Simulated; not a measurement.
**Lattice dynamics of YP (model cell, started as wurtzite)**

Aim: the vibrations of YP (model cell, started as wurtzite), their spectra, and whether the structure is stable.

Main program and level: unnamed code; DFT PBEsol, scalar-relativistic, plane waves, PAW.

The structure was built from a prototype and need not be the compound's stable phase.

## (1) Set-up

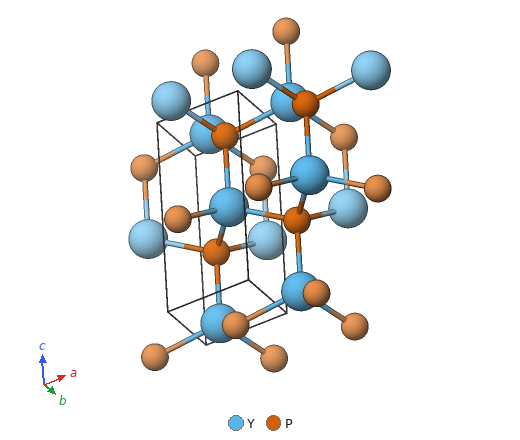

Start, viewed from a free direction; yttrium blue, phosphorus orange. 2×1×1 cells are drawn. Some periodic images of atoms are drawn too.

Structure file:

```
Y P
1.0
     4.37479    0.00000    0.00000
    -2.18739    3.78868    0.00000
     0.00000    0.00000    7.14403
Y P
2 2
Direct
  0.33333 0.66667 0.00000
  0.66667 0.33333 0.50000
  0.33333 0.66667 0.37500
  0.66667 0.33333 0.87500
```

## (2) Relaxation, k-mesh 6×6×4, smearing width 0.02 eV

The cell and atoms are relaxed, since residual forces and stress would shift the frequencies.

Input file input.yaml:

```yaml
crystal:
  lattice:
    - [4.37479, 0.0, 0.0]
    - [-2.18739, 3.78868, 0.0]
    - [0.0, 0.0, 7.14403]
  atoms:
    - { symbol: "Y", position: [0.333333, 0.666667, 0.0] }
    - { symbol: "Y", position: [0.666667, 0.333333, 0.5] }
    - { symbol: P, position: [0.333333, 0.666667, 0.375] }
    - { symbol: P, position: [0.666667, 0.333333, 0.875] }
kpoints:
  mp_grid: { grid: [6, 6, 4] }
hamiltonian:
  xc: pbesol
scf:
  occupations: { method: gaussian, width: 0.02 }
output:
  forces: true
  stress: true
  eigenvalues: true
  write_density: true
  write_potential: true
  elf: true
  volumetric_format: npy
relax:
  adjacent_minimum: "off"
  f_tol: 0.005
  max_steps: 80
  cell: { stress_tol: 0.05 }
```

On the command line:

```sh
dft run input.yaml --threads 4 --pin off --max-ram 7168MiB --backend cpu --events-out ev --progress --plain --runs-dir out
```

Numbers of over 12 decimals in the logs are rounded to 6 here.

What it wrote:

```text
Warning: the atoms were moved onto the symmetric positions of the space group found under crystal.symmetry.tolerance 1.0e-5 (fractional; no operation is sought that the atoms, as they stand in a round, miss by more than twice it, and no atom is moved by as much as it), and the run uses the moved positions. Before a round's move an operation carried an atom to 4.37e-6 Å from where it should land, the largest such dist [...]
Engine: dft, aarch64-unknown-linux-gnu
Pseudopotentials: kind: paw
Pseudopotential: Y, paw, valence charge 11, recommended cutoff 420 eV (normal), Y.paw
Pseudopotential: P, paw, valence charge 5, recommended cutoff 420 eV (normal), P.paw
Functional definition: PBEsol
  exchange = pbesol_x
  correlation = pbesol_c
Crystal: 4 atoms, lattice volume = 118.410 Å³
Basis set: ecut = 420 eV, 2297 PW (Γ), exchange–correlation on 60×60×96 points (8 copies of the dense FFT grid, shifted against one another)
Bands: 20, of which v1, the nominal top of the filled ones, is band 16 counted from 1 (15 counted from 0)
Symmetry: 12 space group operations
Space group: P63mc (ITA 186), of the structure as read, at distance tolerance 4.9e-5 Å
k-points: 21 of 144 (time reversal used)
Non-local potential: Y, projectors of the file, l = 0: 3, l = 1: 2, l = 2: 2, l = 3: 1
Non-local potential: P, projectors of the file, l = 0: 2, l = 1: 2, l = 2: 2
PAW form: soft (Blöchl's): semilocal exchange-correlation on the pseudo side does not see the compensation charge
PAW frozen core: Y, regenerated for the run's functional, and the local potential with it (the file was generated under x = pbe(κ = 0.804, μ = 0.219515), c = pbe(β = 0.066725))
PAW frozen core: P, regenerated for the run's functional, and the local potential with it (the file was generated under x = pbe(κ = 0.804, μ = 0.219515), c = pbe(β = 0.066725))
PAW one-centre angular grid: Y, 590 points (default); XC on 64 Gauss nodes
PAW one-centre angular grid: P, 110 points (default); XC on 64 Gauss nodes
Initial density: superposition of atomic densities (neutral atoms: chi_scale 0, normalization atom), corrected by the library's trained network
Initial wavefunctions: pseudopotential atomic-orbital guess
Functional: x = pbesol(κ = 0.804, μ = 0.123457), c = pbesol(β = 0.046)
SCF iter   1: F=—  HF=-9074.596878 eV  |F-HF|=—  |Δ(HF+E_count)|=         —  Δρ=2.83e-3  dr2=1.69e-2  ethr=1.77e-3  ⟨swp⟩=7.2  Hψ=2356  notcnv=0
preconditioner: auto → Resta (q_TF=auto, 2.194 Å⁻¹)  ε∞=6.8  [insulator: Δε(μ)=1.718 eV  Ē_g=5.678 eV  σ=0.020 eV  W_gap=1.00  n_scr=22 (ndim 8)  ℏωp=13.6 eV  f_vac=0.005  D(μ)=0.00/eV (n_scr^D=0)  ε∞_Penn≈6.8]
SCF iter   2: F=—  HF=-9074.592229 eV  |F-HF|=—  |Δ(HF+E_count)|=   4.65e-3  Δρ=1.38e-3  dr2=3.35e-3  ethr=5.30e-5  ⟨swp⟩=2.4  Hψ=809  notcnv=0
SCF iter   3: F=—  HF=-9074.591598 eV  |F-HF|=—  |Δ(HF+E_count)|=   6.31e-4  Δρ=3.37e-4  dr2=2.26e-4  ethr=1.05e-5  ⟨swp⟩=2.0  Hψ=561  notcnv=0
SCF iter   4: F=—  HF=-9074.591595 eV  |F-HF|=—  |Δ(HF+E_count)|=   3.36e-6  Δρ=7.20e-5  dr2=6.92e-6  ethr=7.06e-7  ⟨swp⟩=2.3  Hψ=624  notcnv=0
SCF iter   5: F=—  HF=-9074.591599 eV  |F-HF|=—  |Δ(HF+E_count)|=   3.83e-6  Δρ=1.62e-5  dr2=5.48e-7  ethr=2.16e-8  ⟨swp⟩=2.5  Hψ=669  notcnv=0
SCF iter   6: F=-9074.591599 eV  HF=-9074.591599 eV  |F-HF|=4.49e-8  |Δ(HF+E_count)|=   4.45e-7  Δρ=5.00e-6  dr2=4.82e-8  ethr=3.13e-10  ⟨swp⟩=11.2  Hψ=3103  notcnv=0
SCF 1 converged in 6 iterations: F = -9074.591599 eV  dr2 = 4.82e-8
  greatest PAW one-centre occupation: 0.993 electrons in one spin orbital (limit 2), on the Y atom at site 1 (counted from 0), in its partial waves of l = 0
relax step   1: F+E_penalty+E_count = -9074.59159923 eV  Δ(F+E_penalty+E_count) = +0.000e0 eV  max|allowed force component| = 1.860e-1 eV/Å  Δτ_max = 0.0000 Å  P = +0.584 GPa  Ω = 118.410 Å³  (6 SCF iters, dr2 threshold 1.00e-7 eV, accepted)
Crystal: 4 atoms, lattice volume = 120.411 Å³
Basis set: ecut = 420 eV, 2369 PW (Γ), exchange–correlation on 60×60×96 points (8 copies of the dense FFT grid, shifted against one another)
Initial density: handed on by an earlier stage of this run
Initial wavefunctions: those handed on with the density
iter 1 solved again at ethr=5.29e-5 eV; its pass at ethr=3.10e-3 eV (dr2=1.69e-2 eV) is discarded
SCF iter   1: F=—  HF=-9074.712455 eV  |F-HF|=—  |Δ(HF+E_count)|=         —  Δρ=5.16e-3  dr2=1.70e-2  ethr=5.29e-5  ⟨swp⟩=2.1  Hψ=3357  notcnv=0
preconditioner: auto → Resta (q_TF=auto, 2.188 Å⁻¹)  ε∞=6.6  [insulator: Δε(μ)=1.922 eV  Ē_g=5.727 eV  σ=0.020 eV  W_gap=1.00  n_scr=22 (ndim 8)  ℏωp=13.5 eV  f_vac=0.013  D(μ)=0.00/eV (n_scr^D=0)  ε∞_Penn≈6.6]
SCF iter   2: F=—  HF=-9074.713249 eV  |F-HF|=—  |Δ(HF+E_count)|=   7.94e-4  Δρ=2.85e-3  dr2=5.87e-3  ethr=5.29e-5  ⟨swp⟩=1.9  Hψ=511  notcnv=0
SCF iter   3: F=—  HF=-9074.714704 eV  |F-HF|=—  |Δ(HF+E_count)|=   1.45e-3  Δρ=3.60e-4  dr2=2.91e-4  ethr=1.83e-5  ⟨swp⟩=2.2  Hψ=649  notcnv=0
SCF iter   4: F=—  HF=-9074.714831 eV  |F-HF|=—  |Δ(HF+E_count)|=   1.27e-4  Δρ=1.19e-4  dr2=2.55e-5  ethr=9.08e-7  ⟨swp⟩=2.1  Hψ=588  notcnv=0
SCF iter   5: F=—  HF=-9074.714844 eV  |F-HF|=—  |Δ(HF+E_count)|=   1.28e-5  Δρ=2.94e-5  dr2=1.80e-6  ethr=7.96e-8  ⟨swp⟩=2.6  Hψ=650  notcnv=0
SCF iter   6: F=-9074.714845 eV  HF=-9074.714845 eV  |F-HF|=8.05e-8  |Δ(HF+E_count)|=   1.40e-6  Δρ=8.05e-6  dr2=1.13e-7  ethr=1.25e-9  ⟨swp⟩=11.7  Hψ=3343  notcnv=0
SCF 2 converged in 6 iterations: F = -9074.714845 eV  dr2 = 1.13e-7
relax step   2: F+E_penalty+E_count = -9074.71484538 eV  Δ(F+E_penalty+E_count) = -1.232e-1 eV  max|allowed force component| = 1.523e-1 eV/Å  Δτ_max = 0.0674 Å  P = -0.989 GPa  Ω = 120.411 Å³  energy of the carried Pulay correction = -1.234e-4 eV  (6 SCF iters, dr2 threshold 4.00e-7 eV, accepted)
Crystal: 4 atoms, lattice volume = 117.312 Å³
Basis set: ecut = 420 eV, 2307 PW (Γ), exchange–correlation on 60×60×96 points (8 copies of the dense FFT grid, shifted against one another)
iter 1 solved again at ethr=4.42e-5 eV; its pass at ethr=3.10e-3 eV (dr2=1.41e-2 eV) is discarded
SCF iter   1: F=—  HF=-9074.895161 eV  |F-HF|=—  |Δ(HF+E_count)|=         —  Δρ=4.88e-3  dr2=1.43e-2  ethr=4.42e-5  ⟨swp⟩=2.1  Hψ=3235  notcnv=0
preconditioner: auto → Resta (q_TF=auto, 2.197 Å⁻¹)  ε∞=6.6  [insulator: Δε(μ)=1.965 eV  Ē_g=5.811 eV  σ=0.020 eV  W_gap=1.00  n_scr=22 (ndim 8)  ℏωp=13.7 eV  f_vac=0.007  D(μ)=0.00/eV (n_scr^D=0)  ε∞_Penn≈6.6]
SCF iter   2: F=—  HF=-9074.895115 eV  |F-HF|=—  |Δ(HF+E_count)|=   4.56e-5  Δρ=2.68e-3  dr2=4.71e-3  ethr=4.42e-5  ⟨swp⟩=2.0  Hψ=485  notcnv=0
SCF iter   3: F=—  HF=-9074.895706 eV  |F-HF|=—  |Δ(HF+E_count)|=   5.91e-4  Δρ=3.10e-4  dr2=2.09e-4  ethr=1.47e-5  ⟨swp⟩=2.3  Hψ=667  notcnv=0
SCF iter   4: F=—  HF=-9074.895743 eV  |F-HF|=—  |Δ(HF+E_count)|=   3.70e-5  Δρ=9.25e-5  dr2=1.73e-5  ethr=6.54e-7  ⟨swp⟩=2.0  Hψ=569  notcnv=0
SCF iter   5: F=—  HF=-9074.895746 eV  |F-HF|=—  |Δ(HF+E_count)|=   3.19e-6  Δρ=2.50e-5  dr2=1.12e-6  ethr=5.42e-8  ⟨swp⟩=2.0  Hψ=551  notcnv=0
SCF iter   6: F=-9074.895747 eV  HF=-9074.895747 eV  |F-HF|=3.19e-8  |Δ(HF+E_count)|=   7.29e-7  Δρ=6.15e-6  dr2=7.20e-8  ethr=1.25e-9  ⟨swp⟩=11.3  Hψ=3213  notcnv=0
SCF 3 converged in 6 iterations: F = -9074.895747 eV  dr2 = 7.20e-8
relax step   3: F+E_penalty+E_count = -9074.89574722 eV  Δ(F+E_penalty+E_count) = -1.809e-1 eV  max|allowed force component| = 3.245e-1 eV/Å  Δτ_max = 0.0670 Å  P = -0.688 GPa  Ω = 117.312 Å³  energy of the carried Pulay correction = +6.860e-5 eV  (6 SCF iters, dr2 threshold 4.00e-7 eV, accepted)
[... from here on, the SCF cycles and remarks between the steps are left out ...]
relax step   4: F+E_penalty+E_count = -9075.17770099 eV  Δ(F+E_penalty+E_count) = -2.820e-1 eV  max|allowed force component| = 5.099e-1 eV/Å  Δτ_max = 0.0803 Å  P = -0.607 GPa  Ω = 113.709 Å³  energy of the carried Pulay correction = +2.982e-4 eV  (6 SCF iters, dr2 threshold 4.00e-7 eV, accepted)
relax step   5: F+E_penalty+E_count = -9075.53213638 eV  Δ(F+E_penalty+E_count) = -3.544e-1 eV  max|allowed force component| = 5.614e-1 eV/Å  Δτ_max = 0.0929 Å  P = -0.076 GPa  Ω = 109.584 Å³  energy of the carried Pulay correction = +5.700e-4 eV  (6 SCF iters, dr2 threshold 4.00e-7 eV, accepted)
relax step   6: F+E_penalty+E_count = -9075.76679789 eV  Δ(F+E_penalty+E_count) = -2.347e-1 eV  max|allowed force component| = 1.992e-1 eV/Å  Δτ_max = 0.1660 Å  P = +1.542 GPa  Ω = 106.192 Å³  energy of the carried Pulay correction = +8.010e-4 eV  (6 SCF iters, dr2 threshold 4.00e-7 eV, accepted)
relax step   7: F+E_penalty+E_count = -9075.63582959 eV  Δ(F+E_penalty+E_count) = +1.310e-1 eV  max|allowed force component| = 1.366e-1 eV/Å  Δτ_max = 0.0274 Å  P = -2.065 GPa  Ω = 111.713 Å³  energy of the carried Pulay correction = +4.285e-4 eV  (6 SCF iters, dr2 threshold 4.00e-7 eV, rejected (line search))
relax step   8: F+E_penalty+E_count = -9075.78697630 eV  Δ(F+E_penalty+E_count) = -2.018e-2 eV  max|allowed force component| = 1.765e-3 eV/Å  Δτ_max = 0.0268 Å  P = +0.070 GPa  Ω = 108.120 Å³  energy of the carried Pulay correction = +6.688e-4 eV  (9 SCF iters, accepted)
relax step   9: F+E_penalty+E_count = -9075.78702016 eV  Δ(F+E_penalty+E_count) = -4.386e-5 eV  max|allowed force component| = 3.336e-4 eV/Å  Δτ_max = 0.0003 Å  P = -0.000 GPa  Ω = 108.240 Å³  energy of the carried Pulay correction = +6.607e-4 eV  (4 SCF iters, dr2 threshold 3.17e-8 eV, accepted)
relax step  10: F+E_penalty+E_count = -9075.78908361 eV  Δ(F+E_penalty+E_count) = -2.063e-3 eV  max|allowed force component| = 3.333e-4 eV/Å  Δτ_max = 0.0000 Å  P = +0.036 GPa  Ω = 108.240 Å³  stress off target by 5.44e-2 GPa  SCF on the basis re-selected at this cell (its energy is not comparable with the rows above)  (5 SCF iters)
relax step  11: F+E_penalty+E_count = -9075.78909145 eV  Δ(F+E_penalty+E_count) = -7.843e-6 eV  max|allowed force component| = 1.035e-5 eV/Å  Δτ_max = 0.0001 Å  P = +0.001 GPa  Ω = 108.300 Å³  energy of the carried Pulay correction = -3.895e-6 eV  (4 SCF iters, dr2 threshold 7.40e-9 eV, accepted)
iter 1 solved again at ethr=2.26e-8 eV; its pass at ethr=3.10e-3 eV (dr2=7.22e-6 eV) is discarded
SCF iter   1: F=—  HF=-9075.789090 eV  |F-HF|=—  |Δ(HF+E_count)|=         —  Δρ=3.28e-6  dr2=1.67e-9  ethr=2.26e-8  ⟨swp⟩=4.3  Hψ=3783  notcnv=0
SCF iter   2: F=—  HF=-9075.789097 eV  |F-HF|=—  |Δ(HF+E_count)|=   6.46e-6  Δρ=9.25e-7  dr2=1.34e-9  ethr=5.23e-12  ⟨swp⟩=3.5  Hψ=920  notcnv=0
SCF iter   3: F=—  HF=-9075.789097 eV  |F-HF|=—  |Δ(HF+E_count)|=   1.08e-9  Δρ=3.56e-7  dr2=5.63e-11  ethr=4.18e-12  ⟨swp⟩=2.9  Hψ=752  notcnv=0
SCF iter   4: F=-9075.789097 eV  HF=-9075.789097 eV  |F-HF|=1.27e-11  |Δ(HF+E_count)|=  6.68e-10  Δρ=6.02e-8  dr2=3.89e-12  ethr=1.00e-12  ⟨swp⟩=7.5  Hψ=2070  notcnv=0
SCF 12 converged in 4 iterations: F = -9075.789097 eV  dr2 = 3.89e-12
relax step  12: F+E_penalty+E_count = -9075.78909679 eV  Δ(F+E_penalty+E_count) = -5.343e-6 eV  max|allowed force component| = 1.041e-5 eV/Å  Δτ_max = 0.0000 Å  P = +0.001 GPa  Ω = 108.300 Å³  stress off target by 1.68e-3 GPa  SCF on the basis re-selected at this cell (its energy is not comparable with the rows above)  (4 SCF iters)
basis re-selected at this cell: Δ(F+E_penalty+E_count) = -5.343e-6 eV, ΔP = +0.000 GPa vs the last step (what re-selecting the basis moved, of the pressure what is left beyond the Pulay correction that the steps carried, after the strain that the cell walked since its last selection, with what the two solves' SCF thresholds leave and, on support functions, any second-order correction that the steps lacked; it is no m [...]
SCF converged after 4 iterations
Free energy (F): -9075.789097 eV
Harris-Foulkes:  -9075.789097 eV  (|F-HF|=1.27e-11)
Internal energy: -9075.788940 eV  (E = F + TS)
E sigma→0 (E₀):  -9075.789018 eV
Entropy (-TS):   -0.000157 eV (-0.039 meV/atom)
Fermi energy:    7.200048 eV
--- Per-component energies (eV) ---
  E_band       = -261.569105
  E_kinetic    = 752.270299
  E_local      = -1597.804631  (includes V_loc(G=0)·N_el)
  E_nonlocal   = 171.617452
  E_hartree    = 528.687006
  E_xc         = -467.573965
  E_vxc        = -520.450727  (∫ρ·V_xc dr)
  E_paw        = -6655.319079  (= ΣΔE_a)
  E_vpaw       = -124.575561  (= ΣTr[D̂ρ^β])
  E_aug_tail   = 0.000011  (compensation charges beyond the density's cutoff)
  E_ewald      = -1808.055772
  E_core_change = 0.389738  (= ΣΔE_core)
  E_smearing   = -0.000157  (= −TS)
  E_closure    = 0.000000  (closes the sum)
  Σ components = -9075.789097   (vs F -9075.789097, Δ=0.00e0)
--- Forces (eV/Å), atoms counted from 1 ---
  atom   1  Y     -0.00000000     0.00000000     0.00001041
  atom   2  Y     -0.00000000    -0.00000000     0.00001041
  atom   3  P      0.00000000     0.00000000    -0.00001042
  atom   4  P      0.00000000    -0.00000000    -0.00001042
  max |Σ_I F_I| component: 2.34e-8 eV/Å
--- Stress (GPa, compression-positive) ---
        0.001681      -0.000000       0.000000
       -0.000000       0.001681      -0.000000
        0.000000      -0.000000      -0.000661
  P = ⅓ Tr σ = 0.0009 GPa (0.009 kbar)
--- Band table (eV; the first three rows and the last of 21) ---
  k-point 0: bands = [... 12 lower, 5.1907, 5.4375, 5.4375, 7.7796, 8.4900, 8.4900, 9.0230, 10.5850]
  k-point 1: bands = [... 12 lower, 5.1167, 5.2516, 5.2516, 6.0916, 9.1881, 9.1881, 9.4265, 11.3635]
  k-point 2: bands = [... 12 lower, 5.0729, 5.0729, 5.0729, 5.0729, 10.2738, 10.2738, 10.6848, 10.6848]
  k-point 20: bands = [... 12 lower, 5.3034, 5.3034, 5.7779, 5.7779, 8.6779, 8.6779, 10.7473, 10.7473]
--- Relaxed structure (10 steps of the walk, 9 accepted, 2 SCFs on fresh bases) ---
  F+E_penalty+E_count = -9075.78909679 eV   max|allowed force component| = 1.041e-5 eV/Å   (the final SCF, on the basis selected at the relaxed cell)
  cell:  # Å, volume = 108.3000 Å³
    - [4.746844, -3.1322547956119047e-6, 1.1302051771678202e-17]
    - [-2.373419, 4.110889, -9.031406337258085e-18]
    - [1.8456239226446994e-17, -6.374142921459524e-18, 5.549937]
  atoms:
    - { symbol: Y, position: [0.333333, 0.666667, -0.062500] }
    - { symbol: Y, position: [0.666667, 0.333333, 0.437500] }
    - { symbol: P, position: [0.333333, 0.666667, 0.437500] }
    - { symbol: P, position: [0.666667, 0.333333, 0.937500] }
```

The job ended after 16 s (4 threads of Arm Neoverse V2, shared host; peak memory 0.4 GiB; 58 s of CPU time).

Step by step:

```csv
step,energy less that of the first step (eV),largest force component (eV/Å),pressure (GPa),volume (Å³)
1,0.0000,0.1860,0.58,118.41
2,-0.1232,0.1523,-0.99,120.41
3,-0.3041,0.3245,-0.69,117.31
4,-0.5861,0.5099,-0.61,113.71
5,-0.9405,0.5614,-0.08,109.58
6,-1.1752,0.1992,1.54,106.19
7,-1.0442,0.1366,-2.07,111.71
8,-1.1954,0.0018,0.07,108.12
9,-1.1954,0.0003,0.00,108.24
10*,-1.1975,0.0003,0.04,108.24
11,-1.1975,0.0000,0.00,108.30
12*,-1.1975,0.0000,0.00,108.30
```

Relaxation steps marked * repeat the geometry before them on a plane-wave basis chosen anew for their cell, so energy and pressure can jump there. Relaxation step 7 was tried and not accepted.

The run keeps the 12 symmetry operations that it works with, so distortions that break them were not tested.

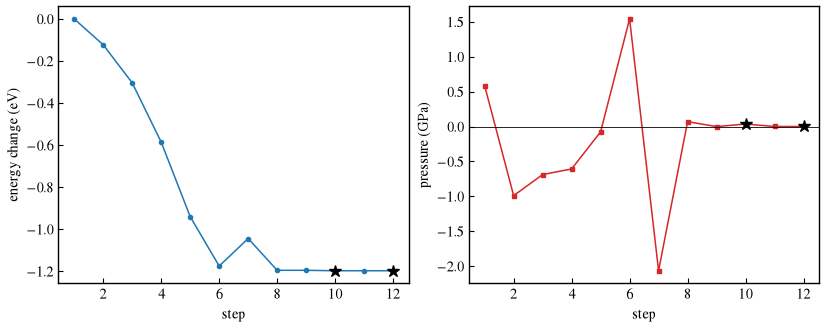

Energy and pressure along the relaxation. Stars mark steps on a basis chosen anew.

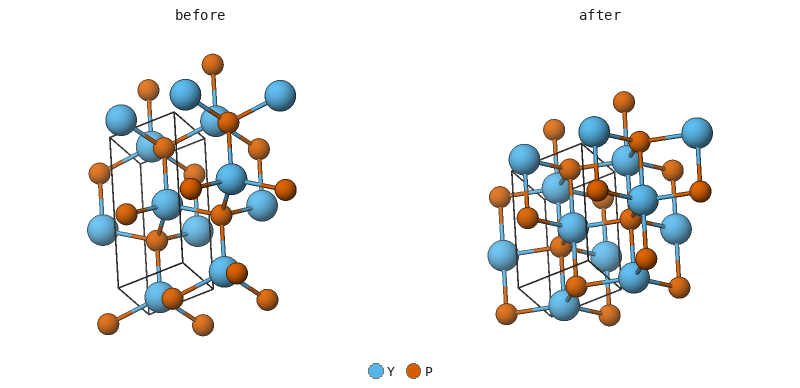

The structure before and after the relaxation, drawn at the same scale.

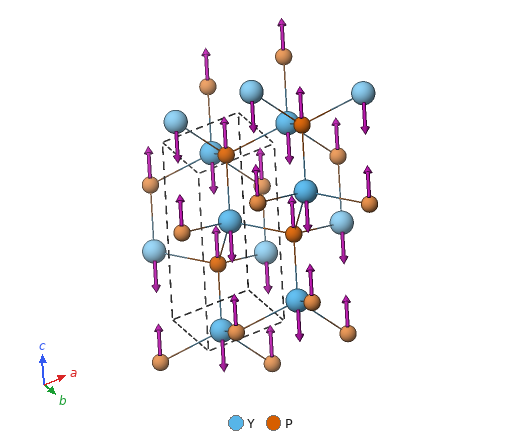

Displacements in the relaxation, exaggerated, measured against the changing cell; the longest in the cell stands for 0.35 Å. 2×1×1 cells are drawn. Some periodic images of atoms are drawn too.

```csv
cell as run,before,after,change
a (Å),4.375,4.747,+8.5 %
b (Å),4.375,4.747,+8.5 %
c (Å),7.144,5.550,-22.3 %
volume (Å³/atom),29.60,27.08,-8.5 %
```

The atoms that moved most (Å, as changes of fractional coordinates times the final cell):

```csv
atom,dx,dy,dz,length
Y2,0.000,0.000,-0.347,0.347
P3,0.000,0.000,0.347,0.347
P4,0.000,0.000,0.347,0.347
Y1,0.000,0.000,-0.347,0.347
```

The relaxed structure:

```
Y P
1.0
     4.74684    0.00000    0.00000
    -2.37342    4.11089    0.00000
     0.00000    0.00000    5.54994
Y P
2 2
Direct
  0.33333 0.66667 0.93750
  0.66667 0.33333 0.43750
  0.33333 0.66667 0.43750
  0.66667 0.33333 0.93750
```

Numbers from this step:

* pressure: 9.00e-4 GPa
* volume per atom: 27.08 Å³
* gap on the k-mesh: 0 eV

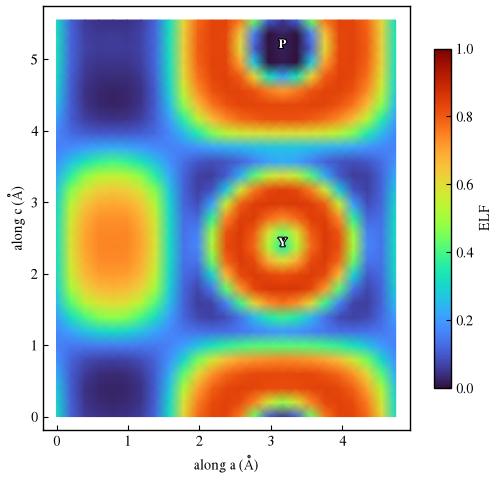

ELF in the ac plane at fractional y = 0.333, with atoms of Y and P within 0.2 Å of it. It is the smooth field of the valence electrons, not physical close to the nuclei.

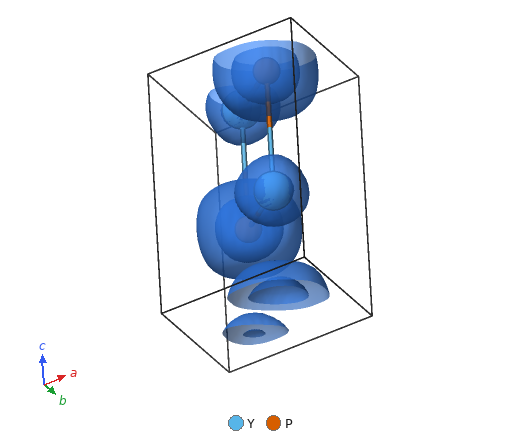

Surface of ELF = 0.8.

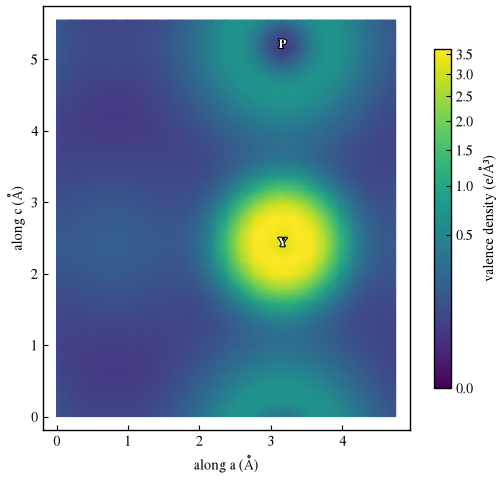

Valence density in the ac plane at fractional y = 0.333, with atoms of Y and P within 0.2 Å of it. It is the smooth field of the valence electrons, not physical close to the nuclei. The colour scale is stretched toward low values.

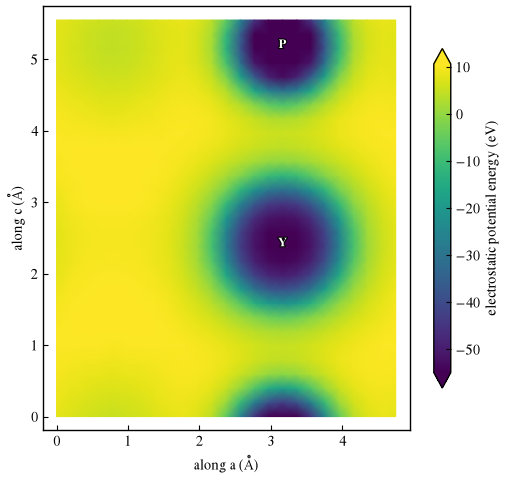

Electrostatic potential energy in the ac plane at fractional y = 0.333, with atoms of Y and P within 0.2 Å of it. With pseudopotentials it is smooth inside the atoms' cores, unlike the true potential.

In this step the volume went from 29.60 to 27.08 Å³/atom.

(Part 1 of 2 ends here.)

[Logs are printed without paths, hosts, clocks, repeated set-up lines and the standing remarks that a program may print on its own settings, such as how far it seeks lower states.]

[Hosts, paths, dates, database ids (printed as entryN), source tags and the programs' standing remarks are cut or masked in the printed files.]
